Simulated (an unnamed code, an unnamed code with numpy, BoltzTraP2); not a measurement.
## LiBiSe2 (invented, alpha-NaFeO2 type): Seebeck coefficient, 600 K against p-type doping, fitted and tested on a withheld row

System: LiBiSe2 (invented, alpha-NaFeO2 type), 1 Li, 1 Bi and 2 Se in the cell, space group R-3m. Cell as run: a = 6.814, b = 6.814, c = 6.814 Å, angles 34.5, 34.5, 34.5°, 4 atoms. From the study “LiBiSe2 (invented, alpha-NaFeO2 type): band edges, effective masses and transport”.

Method: DFT LDA, scalar-relativistic, plane waves, PAW (unnamed code). Settings shared by all rows: cutoff 420 eV. Semilocal functionals usually give gaps that are too small, and light masses that are too light along with them. Spin–orbit coupling is left out, which can shift and split bands of the heavier elements. The structure was built on a prototype and is not known to exist; its stability against other structures was not tested.

Boltzmann transport in rigid bands with a constant relaxation time, without phonon drag. Mean of the diagonal.

The table, with one value held back:

```csv
p-type doping (cm⁻³),"Seebeck coefficient, 600 K (μV/K)"
1.000e17,734.7
1.000e18,566.1
3.000e18,?
1.000e19,371.1
3.000e19,283.8
1.000e20,206.5
3.000e20,173.7
1.000e21,140.6
```

**Question.** What Seebeck coefficient, 600 K should the row at p-type doping = 3.000e18 cm⁻³ hold? Fit a suitable law to the other rows.

**Law.** For a non-degenerate semiconductor the Seebeck coefficient moves by (k/e) ln 10 = 198 μV/K for each decade of carriers, a straight line in log10 n. Only rows with |S| over 200 μV/K (a picked bound, near the onset of degeneracy) and past any maximum of |S| are used. In symbols, S = c0 + c1 log10 n, with Seebeck coefficient, 600 K in μV/K.

**Fit.** Least squares on 5 rows: the means are 18.6954 for log10 n and 432.44 for the value; the sums about the means are Sxx = 5.76362 and Sxy = -1035.02. So c1 = Sxy/Sxx = -179.578 and c0 = 432.44 − c1 × 18.6954 = 3789.73.

```csv
p-type doping (cm⁻³),log10 n,computed,fit,computed − fit
1.000e17,17,734.7,736.90,-2.20
1.000e18,18,566.1,557.33,8.77
1.000e19,19,371.1,377.75,-6.65
3.000e19,19.477,283.8,292.09,-8.29
1.000e20,20,206.5,198.17,8.33
```

The slope is -180 μV/K a decade, 91 % of the non-degenerate 198.

**Prediction.** At p-type doping = 3.000e18 cm⁻³, log10 n = 18.477, so the law predicts 471.67 μV/K. The computed value is 472.4 μV/K, 0.73 above the prediction (0.2 % of it). The row lies between fitted rows, so this is an interpolation. The miss is smaller than the rms residual of the fit, 7.27.

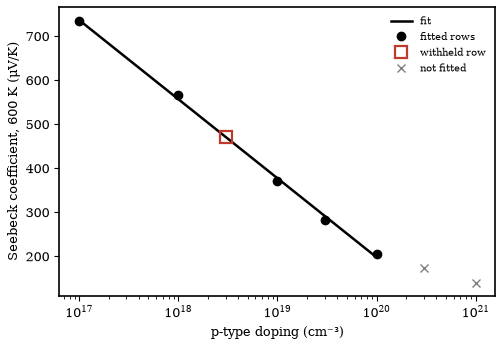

The rows, the fitted law and the withheld row.

Measured cost of this study's runs, whether or not they are used above (unnamed code, LDA, LiBiSe2, 4 atoms, cutoff 420 eV), all on 2 threads of AMD EPYC 9R45 (Zen 5), shared host:

| run | k-mesh | dense mesh | runs | wall time |
| --- | --- | --- | --- | --- |
| SCF | 6×6×6 | – | 1 | 1 s |
| cell relaxation | 6×6×6 | – | 1 | 4.7 s |
| cell relaxation | 9×9×9 | – | 2 | 4.9 to 8.2 s each |
| SCF, dense-mesh levels and bands, from a saved state | 9×9×9 | 18×18×18 | 1 | 13 s |
| SCF and states at listed k-points, from a saved state | 9×9×9 | – | 3 | 3 to 6.6 s each |

[Launcher and loader lines and one remark on files are left out of these logs.]

[Logs are printed without paths, hosts, clocks, repeated set-up lines and the standing remarks that a program may print on its own settings, such as how far it seeks lower states.]

[Hosts, paths, dates, database ids (printed as entryN), source tags and the programs' standing remarks are cut or masked in the printed files.]
